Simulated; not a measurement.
# Capture of an electron: Sn_Mg in MgO

Sn on a Mg site (Sn_Mg) in MgO (Fm3̄m), in a supercell of 64 atoms. It takes up an electron and goes from charge +1 to 0, without light: the energy goes into the lattice (PBEsol curves).

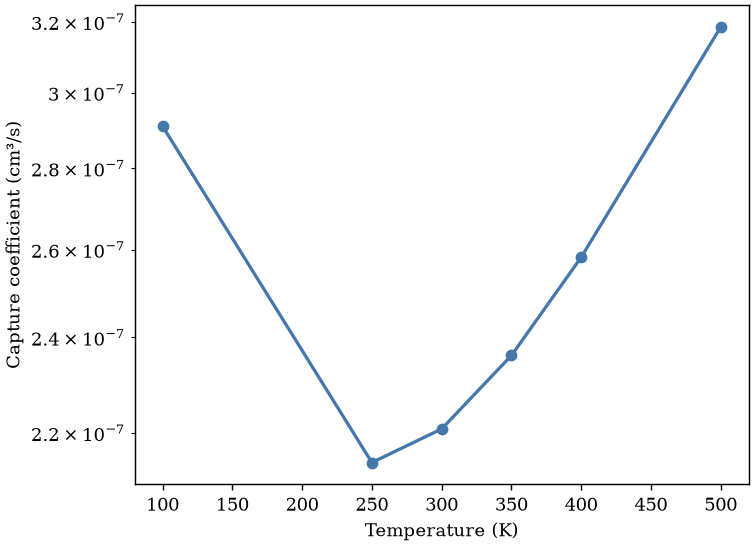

At 300 K the coefficient is 2.2 × 10⁻⁷ cm³/s. With 1 × 10¹⁶ such defects per cm³ a free electron would last about 4.5 × 10⁻¹⁰ s if nothing else caught it; capture with light isn't counted. From 100 to 500 K it changes by a factor of 1.1. The rate allows for one effective coordinate of the defect and for a long-range polar vibration of the host, which can carry much of it. In PBEsol each capture sets 1.72 eV free, which goes into vibrations; as the gap is too small there, the true figure may well be larger. Such rates depend exponentially on the curves, so errors of a power of ten or more are common, and a semilocal functional misplaces the level.

Unless a measurement is named, the values are calculated.

Wall times in the study that this comes from, which may hold more runs than are used here, all on 4 threads of Arm Neoverse V1, shared host:

| run | level | formula | atoms | charge | k-mesh | cutoff | runs | wall time |
| --- | --- | --- | --- | --- | --- | --- | --- | --- |
| relaxation of atoms | PBEsol | Mg31SnO32 | 64 | 0 | 1×1×1 | 420 eV | 1 | 28 s |
| relaxation of atoms | PBEsol, spin-polarised | Mg31SnO32 | 64 | +1 | 1×1×1 | 420 eV | 1 | 43 s |
| SCF | PBEsol | MgO | 8 | 0 | 2×2×2 | 420 eV | 1 | 0.46 s |
| SCF, from a saved state | PBEsol | Mg31SnO32 | 64 | 0 | 1×1×1 | 420 eV to 820 eV | 15 | 3.7 to 24 s each |
| SCF and fields at the nuclei, from a saved state | PBEsol, spin-polarised | Mg31SnO32 | 64 | +1 | 1×1×1 | 420 eV | 1 | 17 s |
| SCF and bands | PBEsol | MgO | 8 | 0 | 2×2×2 | 420 eV | 1 | 1.8 s |
| SCF, from a saved state | PBEsol, spin-polarised | Mg31SnO32 | 64 | 0 to +1 | 1×1×1 | 420 eV | 31 | 2.9 to 22 s each |
| relaxation of atoms, from a saved state | PBEsol, spin-polarised | Mg31SnO32 | 64 | 0 | 1×1×1 | 420 eV | 1 | 43 s |
| phonons of some atoms, from a saved state | PBEsol, spin-polarised | Mg31SnO32 | 64 | 0 | 1×1×1 | 420 eV | 1 | 7.8 min |
| SCF | PBEsol | Mg31SnO32 | 64 | 0 | 1×1×1 | 820 eV | 1 | 22 s |
| SCF and bands | PBEsol | MgO | 2 | 0 | 11×11×11 | 420 eV | 1 | 0.75 s |
| SCF and states at listed k-points, from a saved state | PBEsol | MgO | 2 | 0 | 11×11×11 | 420 eV | 1 | 0.42 s |
| capture-carriers (post-processing) | PBEsol | Mg31SnO32 | 64 | 0 | – | – | 1 | 0.47 s |

Each time is that of one step. Some steps read the files of earlier runs, which need not all be listed here.
